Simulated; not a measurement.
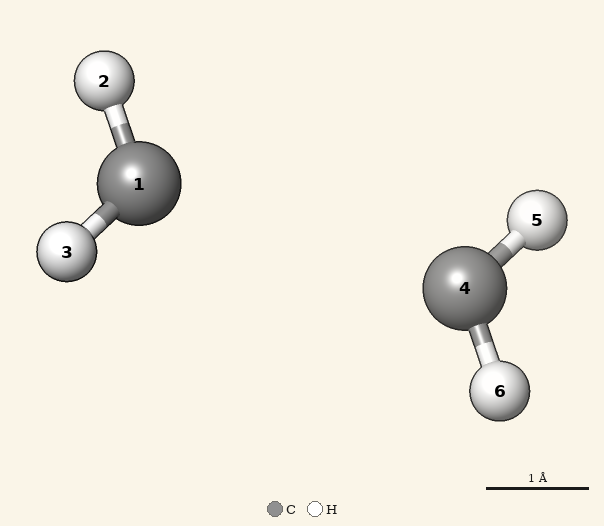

The picture comes from a calculation with the program.

Atoms carry their numbers in the input. Geometry: a fixed input geometry, not necessarily a minimum.

Give the bond lengths.

```
 bond  length (Å)
C1–H2       1.085
C1–H3       1.085
C4–H5       1.085
C4–H6       1.085
```
